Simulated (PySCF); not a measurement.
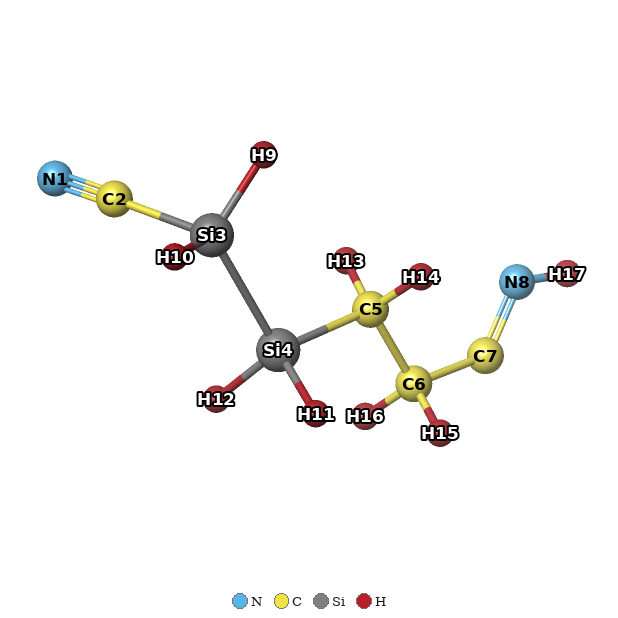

The species is neutral and a spin doublet. The computed structure is the end point of a GFN2-xTB optimisation. No frequency run is at hand to confirm it as a minimum. Method: UKS B3LYP, pcH-1 on C H N Si, non-relativistic (PySCF 2.14.0). Fermi-contact and spin-dipolar terms alone, no spin-orbit part.

> Which nucleus has the largest dipolar (anisotropic) hyperfine coupling?

13C at C7: principal values −61.8, −55.6, 117.5 MHz.

List the isotropic and dipolar parts for the nuclei with the largest dipolar parts, one of each equivalent set.

```tsv
atom	isotope	a_iso (MHz)	dipolar part (MHz)
C7	13C	234.4	−61.8, −55.6, 117.5
N8	14N	7.4	−16.1, −12.3, 28.4
H17	1H	138.6	−16.2, −9.1, 25.4
C6	13C	90.6	−7.9, −7.4, 15.3
H16	1H	4.9	−7.5, −5.1, 12.6
H15	1H	3.7	−7.5, −5.1, 12.6
C5	13C	27.8	−5.1, −4.7, 9.8
H13	1H	−3.4	−4.0, −1.0, 4.9
```

The geometry is semi-empirical. Around Si such bond lengths and angles can be off by a tenth of an ångström or more and by several degrees, and values that hang on the shape move with them.

The PySCF run behind this (17 atoms in its input) took 2.1 min of wall time on one thread of Arm Neoverse V1, with a peak memory of 1.1 GiB. The host was shared with other jobs, which can slow a run.
